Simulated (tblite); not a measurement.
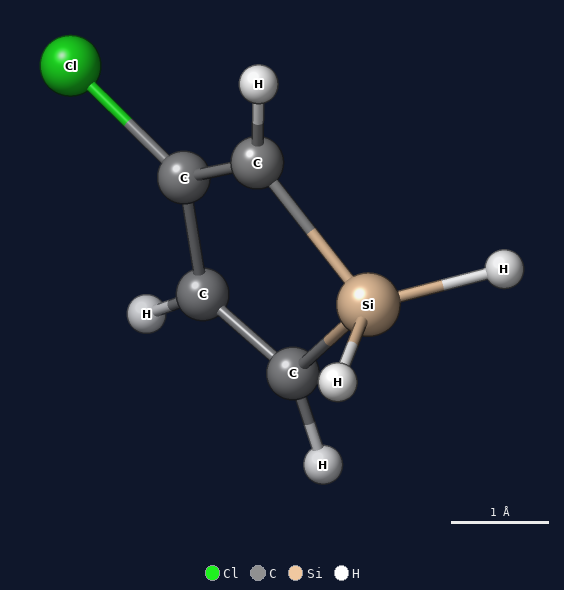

**Figure 1.** The structure as given in the input (ball-and-stick view, seen at a tilt).

Run report: C₄H₅ClSi, geometry relaxation

The run: geometry relaxation of C₄H₅ClSi. Method and program: GFN2-xTB geometry optimisation, gas phase (tblite 0.8.0).

It belongs to a series of runs on one base structure; here: H on C replaced by Cl.

Output
```
step      E/eV     max force
  0    -471.54690    0.893
  1    -471.57271    0.587
  2    -471.59154    0.426
  3    -471.60617    0.335
  4    -471.62053    0.321
  5    -471.63219    0.249
  6    -471.63802    0.182
  7    -471.63968    0.093
  8    -471.64025    0.090
  9    -471.64077    0.072
 10    -471.64129    0.057
 11    -471.64150    0.051
 12    -471.64172    0.036
 13    -471.64193    0.042
 14    -471.64213    0.041
 15    -471.64224    0.024
 16    -471.64228    0.021
 17    -471.64231    0.013
 18    -471.64234    0.012
 19    -471.64235    0.007
```

Trajectory as extended XYZ (Å, eV, eV/Å), 20 frames, from step=0 to step=19
```
11
Properties=species:S:1:pos:R:3:forces:R:3 step=0 energy=-471.54690
Cl    2.9995   -0.0098    0.3295    0.1170   0.2020  -0.0120
C     1.2888   -0.0122    0.1328   -0.1420  -0.8760   0.0970
C     0.5709   -1.1457    0.1170   -0.4060   0.1410  -0.1260
Si   -1.2530   -0.7322   -0.1148   -0.1190  -0.3640   0.2460
C    -0.7778    1.0766   -0.1305   -0.1680   0.2360  -0.1040
C     0.5491    1.2258    0.0002   -0.5220   0.4890  -0.0760
H     0.9193   -2.1525    0.1965    0.5300  -0.0160   0.0720
H    -2.0528   -1.0827    1.0918    0.1690   0.0520  -0.4390
H    -1.7768   -1.2067   -1.4096    0.0130   0.0500   0.2660
H    -1.5153    1.8582   -0.2513    0.4750   0.2280   0.0630
H     1.0535    2.1839    0.0123    0.0530  -0.1430   0.0130
11
Properties=species:S:1:pos:R:3:forces:R:3 step=1 energy=-471.57271
Cl    3.0012   -0.0069    0.3294    0.0120   0.1580  -0.0200
C     1.2868   -0.0247    0.1342   -0.1160   0.0510   0.0420
C     0.5651   -1.1437    0.1152   -0.3220  -0.4860  -0.0660
Si   -1.2547   -0.7374   -0.1113   -0.0940  -0.1070   0.1120
C    -0.7802    1.0799   -0.1320   -0.1720  -0.0220  -0.0760
C     0.5417    1.2328   -0.0009   -0.1410  -0.0900  -0.0090
H     0.9268   -2.1528    0.1976    0.3920   0.1470   0.0470
H    -2.0503   -1.0820    1.0855    0.0760   0.0050  -0.2950
H    -1.7766   -1.2059   -1.4058   -0.0080   0.0260   0.2230
H    -1.5085    1.8615   -0.2504    0.2850   0.3500   0.0310
H     1.0543    2.1818    0.0125    0.0870  -0.0340   0.0110
11
Properties=species:S:1:pos:R:3:forces:R:3 step=2 energy=-471.59154
Cl    3.0024   -0.0019    0.3288   -0.1390   0.1130  -0.0310
C     1.2832   -0.0308    0.1359   -0.3380   0.0920  -0.0050
C     0.5551   -1.1527    0.1128    0.0980  -0.0960  -0.0110
Si   -1.2577   -0.7426   -0.1070   -0.0250   0.1080  -0.0660
C    -0.7852    1.0814   -0.1344   -0.0960  -0.1830  -0.0340
C     0.5345    1.2350   -0.0017    0.1280  -0.3410   0.0330
H     0.9393   -2.1499    0.1991    0.3310   0.0160   0.0410
H    -2.0474   -1.0815    1.0758   -0.0700  -0.0560  -0.0710
H    -1.7767   -1.2050   -1.3989   -0.0470  -0.0060   0.1380
H    -1.4987    1.8706   -0.2492    0.1180   0.4090   0.0010
H     1.0565    2.1800    0.0129    0.0390  -0.0560   0.0050
11
Properties=species:S:1:pos:R:3:forces:R:3 step=3 energy=-471.60617
Cl    3.0007    0.0043    0.3278   -0.2750   0.0710  -0.0390
C     1.2732   -0.0368    0.1372   -0.1170   0.2630  -0.0170
C     0.5496   -1.1589    0.1106    0.2150  -0.1630   0.0320
Si   -1.2604   -0.7450   -0.1047    0.0400   0.1900  -0.1640
C    -0.7908    1.0795   -0.1370    0.0240  -0.0510  -0.0030
C     0.5306    1.2314   -0.0018    0.1050  -0.3160   0.0330
H     0.9561   -2.1480    0.2013    0.2290   0.0120   0.0240
H    -2.0463   -1.0821    1.0667   -0.1830  -0.1030   0.1170
H    -1.7776   -1.2043   -1.3908   -0.0890  -0.0460   0.0220
H    -1.4883    1.8856   -0.2482    0.0860   0.3040  -0.0070
H     1.0588    2.1770    0.0132   -0.0350  -0.1600   0.0020
11
Properties=species:S:1:pos:R:3:forces:R:3 step=4 energy=-471.62053
Cl    2.9934    0.0121    0.3260   -0.3050   0.0450  -0.0340
C     1.2625   -0.0395    0.1385    0.0420   0.1320  -0.0230
C     0.5473   -1.1685    0.1088    0.2590   0.0080   0.0520
Si   -1.2624   -0.7447   -0.1053    0.0930   0.1630  -0.1220
C    -0.7958    1.0785   -0.1398    0.0180   0.1350   0.0090
C     0.5266    1.2239   -0.0017    0.0920  -0.1360   0.0240
H     0.9779   -2.1459    0.2039    0.1480  -0.0430   0.0120
H    -2.0488   -1.0847    1.0595   -0.2230  -0.1140   0.2010
H    -1.7805   -1.2046   -1.3823   -0.1320  -0.0860  -0.1140
H    -1.4750    1.9061   -0.2472    0.0980   0.1260  -0.0070
H     1.0602    2.1700    0.0136   -0.0890  -0.2310   0.0020
11
Properties=species:S:1:pos:R:3:forces:R:3 step=5 energy=-471.63219
Cl    2.9815    0.0203    0.3237   -0.1980   0.0330  -0.0150
C     1.2536   -0.0408    0.1393    0.1720  -0.0110  -0.0230
C     0.5493   -1.1765    0.1081    0.1670   0.0730   0.0530
Si   -1.2625   -0.7420   -0.1072    0.0700   0.0620  -0.0060
C    -0.8007    1.0809   -0.1424    0.1270   0.2020   0.0320
C     0.5244    1.2156   -0.0011   -0.0900   0.0310  -0.0060
H     1.0010   -2.1449    0.2066    0.0600  -0.0430  -0.0020
H    -2.0550   -1.0891    1.0561   -0.1700  -0.0840   0.1540
H    -1.7856   -1.2066   -1.3768   -0.1410  -0.0970  -0.1810
H    -1.4604    1.9267   -0.2464    0.0680   0.0170  -0.0130
H     1.0599    2.1591    0.0141   -0.0640  -0.1830   0.0060
11
Properties=species:S:1:pos:R:3:forces:R:3 step=6 energy=-471.63802
Cl    2.9716    0.0256    0.3222   -0.0340   0.0400   0.0030
C     1.2513   -0.0412    0.1392    0.1350  -0.0760  -0.0250
C     0.5531   -1.1803    0.1086    0.0500   0.0760   0.0400
Si   -1.2616   -0.7394   -0.1081    0.0110  -0.0330   0.0470
C    -0.8009    1.0851   -0.1432   -0.0440   0.1340   0.0190
C     0.5215    1.2108   -0.0009    0.0360   0.1170   0.0000
H     1.0151   -2.1448    0.2081    0.0080  -0.0240  -0.0090
H    -2.0613   -1.0931    1.0565   -0.0900  -0.0430   0.0590
H    -1.7911   -1.2094   -1.3767   -0.1070  -0.0680  -0.1300
H    -1.4512    1.9392   -0.2461    0.0500  -0.0320  -0.0140
H     1.0588    2.1502    0.0144   -0.0150  -0.0900   0.0090
11
Properties=species:S:1:pos:R:3:forces:R:3 step=7 energy=-471.63968
Cl    2.9683    0.0276    0.3219    0.0680   0.0420   0.0120
C     1.2531   -0.0416    0.1387    0.0530  -0.0230  -0.0240
C     0.5555   -1.1802    0.1096   -0.0170   0.0310   0.0260
Si   -1.2610   -0.7389   -0.1078   -0.0270  -0.0540   0.0300
C    -0.8018    1.0882   -0.1429    0.0800   0.0090   0.0340
C     0.5222    1.2109   -0.0007   -0.0850   0.0100  -0.0110
H     1.0185   -2.1452    0.2082   -0.0080  -0.0040  -0.0090
H    -2.0648   -1.0950    1.0581   -0.0460  -0.0230   0.0020
H    -1.7945   -1.2115   -1.3793   -0.0680  -0.0370  -0.0510
H    -1.4484    1.9419   -0.2464    0.0000   0.0240  -0.0180
H     1.0583    2.1464    0.0147    0.0510   0.0250   0.0100
11
Properties=species:S:1:pos:R:3:forces:R:3 step=8 energy=-471.64025
Cl    2.9688    0.0284    0.3221    0.0790   0.0430   0.0100
C     1.2548   -0.0417    0.1380    0.0050   0.0060  -0.0200
C     0.5561   -1.1793    0.1104   -0.0190  -0.0010   0.0190
Si   -1.2613   -0.7395   -0.1073   -0.0360  -0.0430   0.0040
C    -0.8005    1.0890   -0.1422   -0.0390  -0.0290   0.0170
C     0.5214    1.2112   -0.0008    0.0500   0.0100   0.0020
H     1.0183   -2.1454    0.2080   -0.0120   0.0110  -0.0080
H    -2.0664   -1.0958    1.0590   -0.0340  -0.0180  -0.0150
H    -1.7964   -1.2126   -1.3812   -0.0470  -0.0200  -0.0050
H    -1.4483    1.9422   -0.2469    0.0090   0.0160  -0.0130
H     1.0590    2.1462    0.0149    0.0450   0.0240   0.0080
11
Properties=species:S:1:pos:R:3:forces:R:3 step=9 energy=-471.64077
Cl    2.9707    0.0298    0.3224    0.0610   0.0370   0.0050
C     1.2563   -0.0417    0.1372   -0.0200   0.0270  -0.0100
C     0.5562   -1.1786    0.1114   -0.0090  -0.0130   0.0100
Si   -1.2621   -0.7408   -0.1069   -0.0310  -0.0190  -0.0200
C    -0.8004    1.0892   -0.1413   -0.0290  -0.0450   0.0110
C     0.5219    1.2118   -0.0009    0.0500  -0.0140   0.0030
H     1.0177   -2.1454    0.2077   -0.0130   0.0170  -0.0050
H    -2.0682   -1.0967    1.0594   -0.0280  -0.0180  -0.0230
H    -1.7987   -1.2138   -1.3827   -0.0300  -0.0070   0.0310
H    -1.4482    1.9424   -0.2474    0.0120   0.0110  -0.0080
H     1.0602    2.1465    0.0152    0.0380   0.0230   0.0060
11
Properties=species:S:1:pos:R:3:forces:R:3 step=10 energy=-471.64129
Cl    2.9737    0.0327    0.3229    0.0140   0.0250  -0.0030
C     1.2575   -0.0416    0.1360   -0.0200   0.0280   0.0070
C     0.5561   -1.1781    0.1127    0.0050  -0.0050  -0.0040
Si   -1.2637   -0.7428   -0.1068   -0.0090   0.0150  -0.0300
C    -0.8005    1.0888   -0.1400   -0.0050  -0.0330   0.0010
C     0.5226    1.2120   -0.0009    0.0320  -0.0180   0.0010
H     1.0179   -2.1450    0.2073   -0.0140   0.0150  -0.0010
H    -2.0714   -1.0984    1.0591   -0.0210  -0.0160  -0.0290
H    -1.8024   -1.2155   -1.3837   -0.0150   0.0020   0.0550
H    -1.4469    1.9439   -0.2482    0.0200  -0.0160   0.0010
H     1.0626    2.1467    0.0157    0.0140   0.0020   0.0020
11
Properties=species:S:1:pos:R:3:forces:R:3 step=11 energy=-471.64150
Cl    2.9749    0.0348    0.3229   -0.0100   0.0170  -0.0070
C     1.2575   -0.0414    0.1357   -0.0040   0.0150   0.0150
C     0.5561   -1.1781    0.1132    0.0070   0.0070  -0.0100
Si   -1.2646   -0.7435   -0.1072    0.0060   0.0240  -0.0160
C    -0.8006    1.0883   -0.1395    0.0140  -0.0150  -0.0040
C     0.5230    1.2118   -0.0010    0.0120  -0.0080   0.0000
H     1.0185   -2.1446    0.2072   -0.0150   0.0090   0.0010
H    -2.0733   -1.0996    1.0583   -0.0160  -0.0140  -0.0320
H    -1.8046   -1.2164   -1.3830   -0.0140   0.0010   0.0490
H    -1.4454    1.9450   -0.2486    0.0180  -0.0280   0.0040
H     1.0639    2.1464    0.0160    0.0010  -0.0080   0.0000
11
Properties=species:S:1:pos:R:3:forces:R:3 step=12 energy=-471.64172
Cl    2.9758    0.0372    0.3228   -0.0270   0.0090  -0.0080
C     1.2575   -0.0411    0.1357    0.0150  -0.0040   0.0180
C     0.5562   -1.1780    0.1134    0.0060   0.0170  -0.0140
Si   -1.2653   -0.7437   -0.1077    0.0210   0.0230   0.0080
C    -0.8004    1.0876   -0.1391    0.0290   0.0070  -0.0080
C     0.5235    1.2115   -0.0010   -0.0050   0.0050   0.0000
H     1.0190   -2.1440    0.2071   -0.0140   0.0010   0.0020
H    -2.0755   -1.1011    1.0568   -0.0100  -0.0110  -0.0330
H    -1.8070   -1.2172   -1.3814   -0.0160  -0.0030   0.0310
H    -1.4435    1.9455   -0.2488    0.0100  -0.0320   0.0050
H     1.0651    2.1459    0.0163   -0.0090  -0.0130  -0.0020
11
Properties=species:S:1:pos:R:3:forces:R:3 step=13 energy=-471.64193
Cl    2.9764    0.0397    0.3226   -0.0300   0.0020  -0.0070
C     1.2579   -0.0407    0.1361    0.0260  -0.0180   0.0160
C     0.5564   -1.1775    0.1134    0.0040   0.0180  -0.0130
Si   -1.2656   -0.7434   -0.1081    0.0280   0.0130   0.0280
C    -0.7997    1.0869   -0.1389    0.0330   0.0230  -0.0110
C     0.5242    1.2112   -0.0010   -0.0130   0.0130   0.0030
H     1.0189   -2.1434    0.2070   -0.0110  -0.0070   0.0030
H    -2.0779   -1.1027    1.0545   -0.0040  -0.0070  -0.0300
H    -1.8098   -1.2181   -1.3792   -0.0170  -0.0060   0.0110
H    -1.4416    1.9451   -0.2489   -0.0030  -0.0230   0.0040
H     1.0662    2.1454    0.0166   -0.0130  -0.0080  -0.0030
11
Properties=species:S:1:pos:R:3:forces:R:3 step=14 energy=-471.64213
Cl    2.9766    0.0420    0.3222   -0.0180  -0.0040  -0.0040
C     1.2588   -0.0403    0.1367    0.0230  -0.0200   0.0090
C     0.5567   -1.1766    0.1131    0.0030   0.0070  -0.0090
Si   -1.2654   -0.7428   -0.1081    0.0260   0.0000   0.0320
C    -0.7984    1.0864   -0.1388    0.0230   0.0270  -0.0110
C     0.5251    1.2112   -0.0010   -0.0090   0.0140   0.0060
H     1.0179   -2.1429    0.2070   -0.0050  -0.0120   0.0030
H    -2.0801   -1.1044    1.0518   -0.0010  -0.0040  -0.0210
H    -1.8126   -1.2189   -1.3767   -0.0150  -0.0060  -0.0030
H    -1.4402    1.9439   -0.2490   -0.0160  -0.0040   0.0010
H     1.0671    2.1450    0.0167   -0.0090   0.0030  -0.0040
11
Properties=species:S:1:pos:R:3:forces:R:3 step=15 energy=-471.64224
Cl    2.9766    0.0429    0.3220   -0.0020  -0.0070  -0.0010
C     1.2596   -0.0401    0.1372    0.0090  -0.0110   0.0020
C     0.5570   -1.1759    0.1128    0.0050  -0.0050  -0.0030
Si   -1.2647   -0.7423   -0.1076    0.0160  -0.0060   0.0170
C    -0.7973    1.0865   -0.1390    0.0060   0.0180  -0.0090
C     0.5257    1.2114   -0.0008    0.0000   0.0090   0.0070
H     1.0167   -2.1429    0.2069    0.0000  -0.0130   0.0020
H    -2.0812   -1.1052    1.0501   -0.0020  -0.0030  -0.0110
H    -1.8141   -1.2194   -1.3753   -0.0100  -0.0030  -0.0010
H    -1.4402    1.9427   -0.2490   -0.0200   0.0100  -0.0010
H     1.0673    2.1451    0.0167   -0.0020   0.0120  -0.0030
11
Properties=species:S:1:pos:R:3:forces:R:3 step=16 energy=-471.64228
Cl    2.9765    0.0429    0.3219    0.0080  -0.0070   0.0010
C     1.2601   -0.0402    0.1375   -0.0020  -0.0010  -0.0010
C     0.5572   -1.1758    0.1126    0.0070  -0.0110   0.0010
Si   -1.2641   -0.7422   -0.1072    0.0060  -0.0050   0.0010
C    -0.7968    1.0868   -0.1393   -0.0040   0.0080  -0.0060
C     0.5261    1.2117   -0.0006    0.0040   0.0040   0.0050
H     1.0160   -2.1431    0.2070    0.0030  -0.0120   0.0020
H    -2.0815   -1.1056    1.0493   -0.0040  -0.0040  -0.0040
H    -1.8147   -1.2195   -1.3748   -0.0050   0.0000   0.0050
H    -1.4407    1.9422   -0.2490   -0.0160   0.0130  -0.0020
H     1.0673    2.1455    0.0166    0.0020   0.0130  -0.0020
11
Properties=species:S:1:pos:R:3:forces:R:3 step=17 energy=-471.64231
Cl    2.9766    0.0428    0.3219    0.0110  -0.0060   0.0020
C     1.2604   -0.0403    0.1376   -0.0070   0.0060  -0.0030
C     0.5575   -1.1759    0.1125    0.0070  -0.0100   0.0030
Si   -1.2636   -0.7422   -0.1069    0.0000   0.0000  -0.0090
C    -0.7966    1.0872   -0.1395   -0.0090   0.0010  -0.0020
C     0.5263    1.2119   -0.0003    0.0040   0.0020   0.0030
H     1.0158   -2.1435    0.2070    0.0050  -0.0090   0.0010
H    -2.0818   -1.1058    1.0488   -0.0050  -0.0040   0.0000
H    -1.8151   -1.2196   -1.3745   -0.0020   0.0020   0.0090
H    -1.4413    1.9422   -0.2491   -0.0080   0.0090  -0.0020
H     1.0672    2.1459    0.0165    0.0030   0.0100  -0.0010
11
Properties=species:S:1:pos:R:3:forces:R:3 step=18 energy=-471.64234
Cl    2.9769    0.0426    0.3219    0.0090  -0.0060   0.0010
C     1.2605   -0.0404    0.1377   -0.0060   0.0070  -0.0020
C     0.5578   -1.1762    0.1124    0.0050  -0.0050   0.0030
Si   -1.2632   -0.7423   -0.1068   -0.0030   0.0040  -0.0110
C    -0.7965    1.0876   -0.1398   -0.0080  -0.0030   0.0010
C     0.5264    1.2122   -0.0001    0.0010   0.0010  -0.0010
H     1.0159   -2.1440    0.2071    0.0050  -0.0050   0.0000
H    -2.0822   -1.1061    1.0483   -0.0030  -0.0030   0.0010
H    -1.8156   -1.2197   -1.3740    0.0000   0.0020   0.0080
H    -1.4418    1.9425   -0.2491   -0.0010   0.0030  -0.0010
H     1.0673    2.1464    0.0165    0.0020   0.0040   0.0000
11
Properties=species:S:1:pos:R:3:forces:R:3 step=19 energy=-471.64235
Cl    2.9771    0.0426    0.3219    0.0040  -0.0050   0.0010
C     1.2604   -0.0403    0.1377   -0.0020   0.0050  -0.0010
C     0.5581   -1.1764    0.1125    0.0020   0.0010   0.0030
Si   -1.2631   -0.7423   -0.1069   -0.0030   0.0040  -0.0050
C    -0.7966    1.0878   -0.1399   -0.0040  -0.0020   0.0020
C     0.5264    1.2123    0.0000   -0.0020   0.0010  -0.0030
H     1.0161   -2.1443    0.2072    0.0040  -0.0010   0.0000
H    -2.0825   -1.1064    1.0479   -0.0010  -0.0020   0.0000
H    -1.8160   -1.2198   -1.3736   -0.0010   0.0010   0.0040
H    -1.4420    1.9428   -0.2492    0.0020  -0.0020  -0.0010
H     1.0675    2.1466    0.0165    0.0000   0.0000   0.0010
```

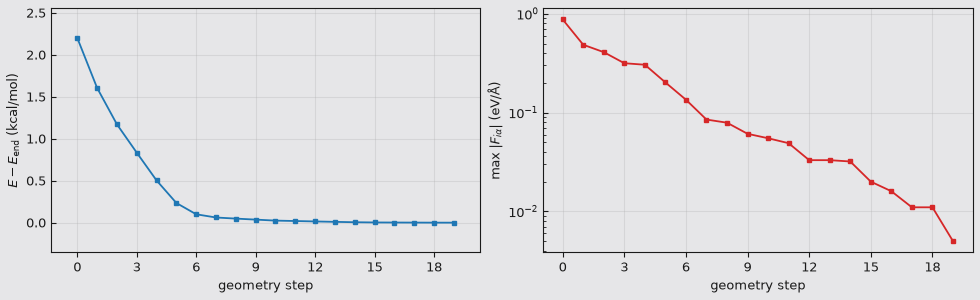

**Figure 2.** Progress of the relaxation, step by step (steps are counted from 0).

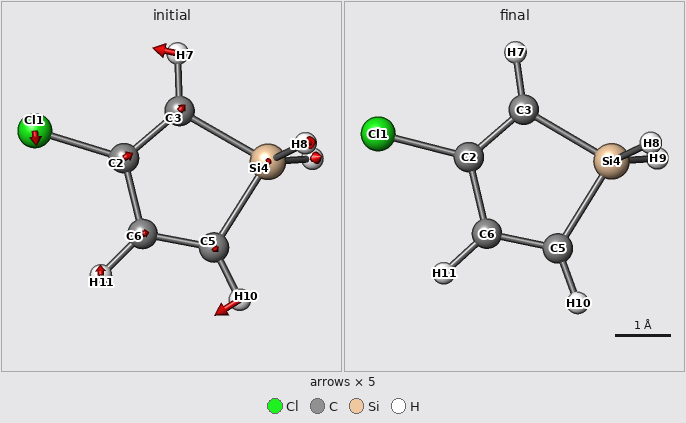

**Figure 3.** Before (left) and after (right) the relaxation, at one scale (ball-and-stick view, seen on its broad side). The red arrows give the displacements, magnified 5 times. The atom that moves furthest after the best rigid fit is H10 (0.11 Å). Largest moves by element: H 0.11 Å, Cl 0.06 Å, C 0.04 Å, Si 0.02 Å. Among the contacts that change: Si4–H8 1.489 → 1.462 Å, Si4–C5 1.870 → 1.889 Å, Si4–H9 1.475 → 1.462 Å, C2–C6 1.448 → 1.458 Å. Among the angles that change: Si4–C3–H7 122.1° → 129.0°, C2–C3–H7 128.4° → 122.7°, C6–C5–H10 127.2° → 122.0°. The energy falls by 2.20 kcal/mol in 19 geometry steps. Largest force component: 0.88 eV/Å at the start, 0.005 eV/Å at the end. (Atoms are counted from 1 in the order of the input.)

This output came from the following input.

The input
```
{"job": {"kind": "relax", "xc": "GFN2-xTB", "basis": "xTB"}, "charge": 0, "multiplicity": 1}
Cl     2.999500    -0.009800     0.329500
C      1.288800    -0.012200     0.132800
C      0.570900    -1.145700     0.117000
Si    -1.253000    -0.732200    -0.114800
C     -0.777800     1.076600    -0.130500
C      0.549100     1.225800     0.000200
H      0.919300    -2.152500     0.196500
H     -2.052800    -1.082700     1.091800
H     -1.776800    -1.206700    -1.409600
H     -1.515300     1.858200    -0.251300
H      1.053500     2.183900     0.012300
```

The first line tells a small driver script what to run in tblite; the rest is the geometry in Å.

Command:
```bash
OMP_NUM_THREADS=1 python <driver script> task.json out
```

Results in brief

| quantity | value |
| --- | --- |
| outcome | converged |
| total energy | −471.6423 eV |
| hardware | 1 CPU thread, shared host |
| peak memory | 0.18 GiB |

The GFN2-xTB geometry optimisation behind this (11 atoms in its input) took 0.09 s of wall time on one thread of Arm Neoverse V2. The machine was shared with other jobs, which can slow a run.
